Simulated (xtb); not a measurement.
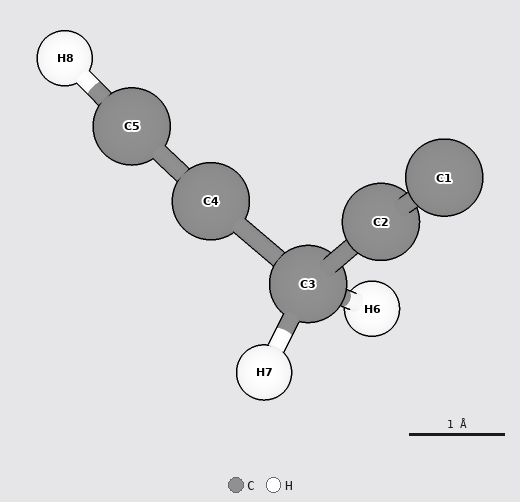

**Figure 1.** The structure (ball-and-stick view, seen at a tilt; atoms are numbered from 1 in the order of the input).

# Energy and gradient calculation of C$_{5}$H$_{3}$ (charge −1)

C$_{5}$H$_{3}$, charge −1, SMILES [C-]#CCC#C, computed with GFN2-xTB (xtb 6.7.1).

The geometry comes from this level: GFN2-xTB.

**The input (mol.xyz)**
```
8

C      1.23559000     1.54392000     1.89672000
C      0.63624000     1.12918000     0.91282000
C     -0.11000000     0.71081000    -0.32911000
C     -0.28565000    -0.72023000    -0.35932000
C     -0.37176000    -1.91950000    -0.30516000
H     -1.10519000     1.19656000    -0.36197000
H      0.44387000     1.02452000    -1.23597000
H     -0.44311000    -2.96526000    -0.21801000
```

Launched with:
```bash
xtb mol.xyz -c -1 --json --gfn 2 --grad > mol.out 2> xtb.err
```

**Log**
```
* xtb version 6.7.1
   ID    Z sym.   atoms
    1    6 C      1-5
    2    1 H      6-8

           -------------------------------------------------
          |                Calculation Setup                |
           -------------------------------------------------

          program call               : xtb mol.xyz -c -1 --json --gfn 2 --grad
          coordinate file            : mol.xyz
          omp threads                :                     1

           -------------------------------------------------
          |                 G F N 2 - x T B                 |
           -------------------------------------------------

      * Hamiltonian:
        H0-scaling (s, p, d)           1.850000    2.230000    2.230000
        zeta-weighting                 0.500000
      * Dispersion:
        s8                             2.700000
        a1                             0.520000
        a2                             5.000000
        s9                             5.000000
      * Repulsion:
        kExp                           1.500000    1.000000
        rExp                           1.000000
      * Coulomb:
        alpha                          2.000000
        third order                    shell-resolved
        anisotropic                    true
        a3                             3.000000
        a5                             4.000000
        cn-shift                       1.200000
        cn-exp                         4.000000
        max-rad                        5.000000

          ...................................................
          :                      SETUP                      :
          :.................................................:
          :  # basis functions                  23          :
          :  # atomic orbitals                  23          :
          :  # shells                           13          :
          :  # electrons                        24          :
          :  max. iterations                   250          :
          :  Hamiltonian                  GFN2-xTB          :
          :  restarted?                      false          :
          :  GBSA solvation                  false          :
          :  PC potential                    false          :
          :  electronic temp.          300.0000000     K    :
          :  accuracy                    1.0000000          :
          :  -> integral cutoff          0.2500000E+02      :
          :  -> integral neglect         0.1000000E-07      :
          :  -> SCF convergence          0.1000000E-05 Eh   :
          :  -> wf. convergence          0.1000000E-03 e    :
          :  Broyden damping             0.4000000          :
          :  net charge                         -1          :
          :  unpaired electrons                  0          :
          ...................................................

 iter      E             dE          RMSdq      gap      omega  full diag
   1    -12.4165309 -0.124165E+02  0.879E+00    5.59       0.0  T
   2    -12.4340175 -0.174866E-01  0.587E+00    2.51       1.0  T
   3    -12.3116800  0.122337E+00  0.479E+00    3.37       1.0  T
   4    -12.4836568 -0.171977E+00  0.902E-01    2.42       1.0  T
   5    -12.4872209 -0.356413E-02  0.274E-01    2.96       1.0  T
   6    -12.4874969 -0.275978E-03  0.154E-01    2.95       1.0  T
   7    -12.4875683 -0.714262E-04  0.108E-01    2.90       1.0  T
   8    -12.4875922 -0.238797E-04  0.334E-02    2.90       1.1  T
   9    -12.4876011 -0.885044E-05  0.477E-03    2.91       7.4  T
  10    -12.4876011 -0.115171E-07  0.146E-03    2.91      24.2  T
  11    -12.4876011 -0.436179E-08  0.267E-04    2.91     132.2  T
  12    -12.4876011 -0.340204E-09  0.153E-04    2.91     231.1  T

   *** convergence criteria satisfied after 12 iterations ***

         #    Occupation            Energy/Eh            Energy/eV
      -------------------------------------------------------------
         1        2.0000           -0.4268109             -11.6141
       ...           ...                  ...                  ...
         6        2.0000           -0.2920152              -7.9461
         7        2.0000           -0.2681217              -7.2960
         8        2.0000           -0.2236542              -6.0859
         9        2.0000           -0.2171027              -5.9077
        10        2.0000           -0.0897597              -2.4425
        11        2.0000           -0.0882212              -2.4006
        12        2.0000           -0.0781369              -2.1262 (HOMO)
        13                          0.0289594               0.7880 (LUMO)
        14                          0.0317993               0.8653
        15                          0.1549663               4.2168
        16                          0.1563829               4.2554
        17                          0.2501305               6.8064
       ...                                ...                  ...
        23                          1.5767580              42.9058
      -------------------------------------------------------------
                  HL-Gap            0.1070963 Eh            2.9142 eV
             Fermi-level           -0.0245887 Eh           -0.6691 eV

 SCC (total)                   0 d,  0 h,  0 min,  0.003 sec
 SCC setup                      ...        0 min,  0.000 sec (  2.017%)
 Dispersion                     ...        0 min,  0.000 sec (  1.428%)
 classical contributions        ...        0 min,  0.000 sec (  0.360%)
 integral evaluation            ...        0 min,  0.000 sec ( 16.880%)
 iterations                     ...        0 min,  0.001 sec ( 51.715%)
 molecular gradient             ...        0 min,  0.001 sec ( 25.182%)
 printout                       ...        0 min,  0.000 sec (  2.191%)

         :::::::::::::::::::::::::::::::::::::::::::::::::::::
         ::                     SUMMARY                     ::
         :::::::::::::::::::::::::::::::::::::::::::::::::::::
         :: total energy             -12.191628404193 Eh    ::
         :: gradient norm              0.000936414909 Eh/a0 ::
         :: HOMO-LUMO gap              2.914238803632 eV    ::
         ::.................................................::
         :: SCC energy               -12.487599108216 Eh    ::
         :: -> isotropic ES            0.138708666239 Eh    ::
         :: -> anisotropic ES          0.013640971903 Eh    ::
         :: -> anisotropic XC          0.012774637094 Eh    ::
         :: -> dispersion             -0.004953760175 Eh    ::
         :: repulsion energy           0.295970704023 Eh    ::
         :: add. restraining           0.000000000000 Eh    ::
         :: total charge              -1.000000000000 e     ::
         :::::::::::::::::::::::::::::::::::::::::::::::::::::

           -------------------------------------------------
          |                Property Printout                |
           -------------------------------------------------

    * Orbital Energies and Occupations

         #    Occupation            Energy/Eh            Energy/eV
      -------------------------------------------------------------
         1        2.0000           -0.4268109             -11.6141
         2        2.0000           -0.3999761             -10.8839
         3        2.0000           -0.3468090              -9.4372
         4        2.0000           -0.3091680              -8.4129
         5        2.0000           -0.3007078              -8.1827
         6        2.0000           -0.2920152              -7.9461
         7        2.0000           -0.2681217              -7.2960
         8        2.0000           -0.2236542              -6.0859
         9        2.0000           -0.2171027              -5.9077
        10        2.0000           -0.0897597              -2.4425
        11        2.0000           -0.0882212              -2.4006
        12        2.0000           -0.0781369              -2.1262 (HOMO)
        13                          0.0289594               0.7880 (LUMO)
        14                          0.0317993               0.8653
        15                          0.1549663               4.2168
        16                          0.1563829               4.2554
        17                          0.2501305               6.8064
        18                          0.3460385               9.4162
        19                          0.4018071              10.9337
        20                          0.4128447              11.2341
        21                          0.5188958              14.1199
        22                          1.3636659              37.1072
        23                          1.5767580              42.9058
      -------------------------------------------------------------
                  HL-Gap            0.1070963 Eh            2.9142 eV
             Fermi-level           -0.0245887 Eh           -0.6691 eV

     #   Z          covCN         q      C6AA      α(0)
     1   6 C        0.981    -0.480    54.858    12.440
     2   6 C        1.969    -0.202    36.959     9.818
     3   6 C        3.800    -0.006    20.691     6.476
     4   6 C        1.972    -0.044    32.245     9.170
     5   6 C        1.909    -0.178    36.245     9.723
     6   1 H        0.922    -0.040     3.858     3.072
     7   1 H        0.922    -0.040     3.860     3.073
     8   1 H        0.928    -0.009     3.220     2.806

 Mol. C6AA /au·bohr⁶  :       1255.015122
 Mol. C8AA /au·bohr⁸  :      32271.687643
 Mol. α(0) /au        :         56.577728

Wiberg/Mayer (AO) data.
largest (>0.10) Wiberg bond orders for each atom

 ---------------------------------------------------------------------------
     #   Z sym  total        # sym  WBO       # sym  WBO       # sym  WBO
 ---------------------------------------------------------------------------
     1   6 C    3.059 --     2 C    2.898
     2   6 C    3.852 --     1 C    2.898     3 C    0.890
     3   6 C    3.940 --     4 C    1.067     6 H    0.944     7 H    0.944
                             2 C    0.890
     4   6 C    3.964 --     5 C    2.812     3 C    1.067
     5   6 C    3.961 --     4 C    2.812     8 H    0.975
     6   1 H    0.998 --     3 C    0.944
     7   1 H    0.998 --     3 C    0.944
     8   1 H    1.000 --     5 C    0.975
 ---------------------------------------------------------------------------

Topologies differ in total number of bonds
Writing topology from bond orders to xtbtopo.mol

molecular dipole:
                 x           y           z       tot (Debye)
 q only:       -1.156      -1.251      -1.807
   full:       -1.575      -1.615      -2.479       8.520
molecular quadrupole (traceless):
                xx          xy          yy          xz          yz          zz
 q only:        4.368      -6.287      -2.932      -6.759      -8.922      -1.436
  q+dip:        3.139      -7.598       1.016      -8.593     -11.998      -4.155
   full:        4.385      -8.250      -0.353      -9.667     -12.553      -4.032

           -------------------------------------------------
          | TOTAL ENERGY              -12.191628404193 Eh   |
          | GRADIENT NORM               0.000936414909 Eh/α |
          | HOMO-LUMO GAP               2.914238803632 eV   |
           -------------------------------------------------

------------------------------------------------------------------------
------------------------------------------------------------------------
 total:
 *  cpu-time:     0 d,  0 h,  0 min,  0.009 sec
 * ratio c/w:     1.000 speedup
 SCF:
 *  cpu-time:     0 d,  0 h,  0 min,  0.003 sec
 * ratio c/w:     1.000 speedup
```

**Standard error**
```
normal termination of xtb
```

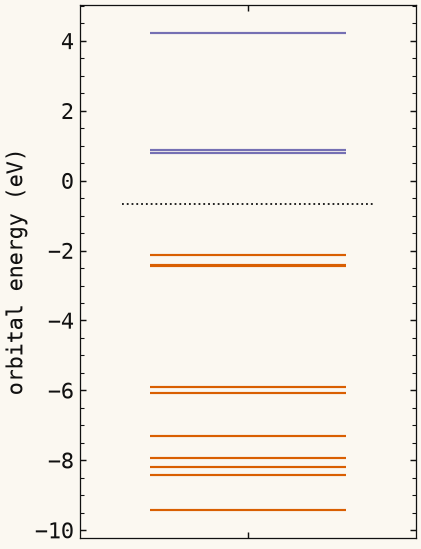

**Figure 2.** Orbital energies near the frontier; the dotted line parts filled from empty levels, and levels within 0.02 eV of each other stand side by side. Highest filled −2.13 eV, lowest empty 0.79 eV, 2.92 eV apart.

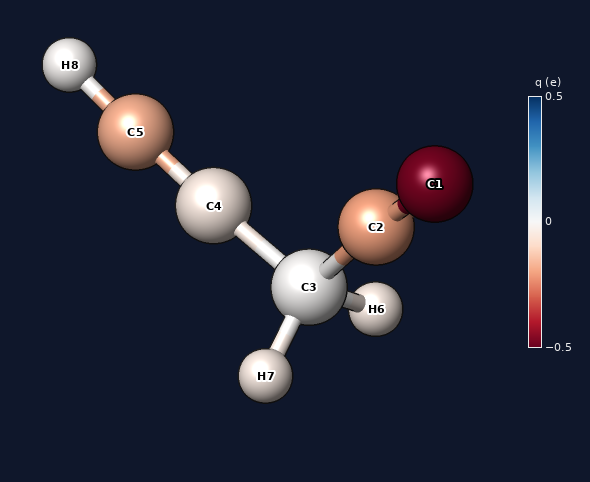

**Figure 3.** Mulliken charges, as the colour of each atom (ball-and-stick view, seen at a tilt; atoms are numbered from 1 in the order of the input). By element: C −0.48 to −0.01 and H −0.04 to −0.01 e.

**Key numbers**

| quantity | value |
| --- | --- |
| outcome | converged |
| electrons treated | 24 |
| total energy | −12.191628 hartree |
| dispersion energy | −0.004954 hartree |
| basis functions | 23 |
| largest force | 0.029 eV/Å |
| HOMO | −2.13 eV |
| LUMO | 0.79 eV |
| hardware | 1 thread of Intel Xeon (Granite Rapids), 120 GiB of memory available, shared host |
| peak memory | 0.068 GiB |
